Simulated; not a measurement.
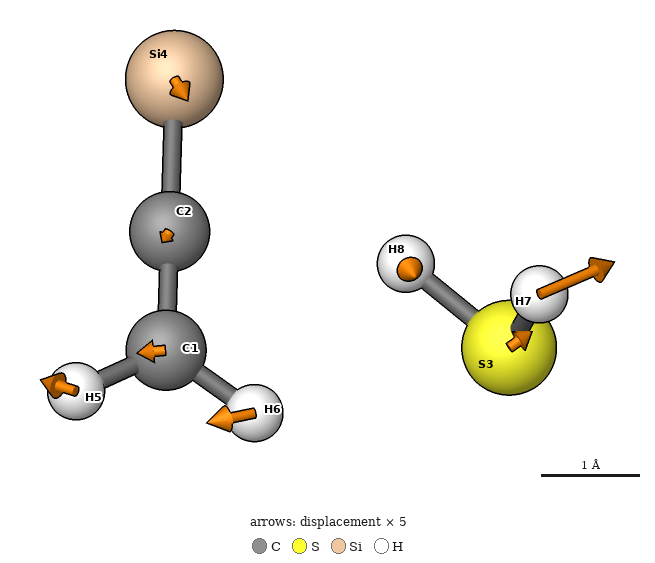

This is a relaxation of C2H4SSi. The starting structure is drawn; orange arrows show the displacements, magnified 5 times. The two geometries are superimposed by the best rigid fit.

A ball-and-stick model, seen at a tilt.



These are results of an electronic-structure code, RKS PBE0-D4/def2-TZVP, not measurements. Settings: force threshold 0.005 eV/Å; at most 200 steps.

**Atoms of which element are displaced furthest, and by how much?**

Hydrogen: up to 0.19 Å, against 0.06 Å for carbon.

**What did the optimiser do to the structure, and how much energy did it gain?**

Over 8 accepted moves (10 points after the start) the energy falls by 4.76 kJ/mol. Largest force component: 0.7 eV/Å at the start, 0.0021 eV/Å at the end. The line search rejected the trial steps at points 2, 9 of the run, counted from 0. The forces were under the threshold at step 7 (counted from 0), but the run went on from there. The largest move after the best rigid fit is that of H7, 0.19 Å. By element the largest moves are H 0.19 Å, C 0.06 Å, S 0.06 Å, Si 0.06 Å. Some distances before and after: C2–Si4 1.720 → 1.694 Å, S3–H8 1.374 → 1.352 Å, S3–H7 1.361 → 1.341 Å, C1–H5 1.110 → 1.091 Å. The run took 32 s on 2 threads of Arm Neoverse V2 (shared host).

Limits of the set-up: the start holds two separate molecules, 2.5 Å apart at their closest, whose relative position is a soft coordinate.
